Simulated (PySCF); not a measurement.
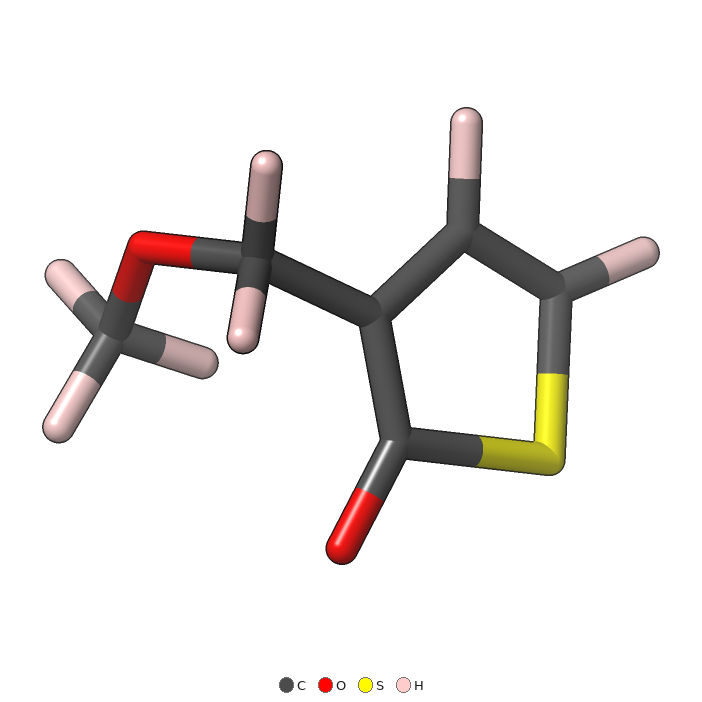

The species has charge −1 and is a spin singlet. Geometry: a frame of a GFN2-xTB molecular-dynamics simulation, not a minimum. Properties computed with PBE0/pcSseg-1, gas phase (PySCF 2.14.0).

Predict the main results.

The species is C₆H₇O₂S⁻ (`COCc1ccsc1[O-]`).
- HOMO energy (Kohn–Sham orbital): −0.57 eV

Run time: the PBE0/pcSseg-1 NMR shielding run behind this (16 atoms in its input) took 88 s of wall time on one thread (processor not recorded).
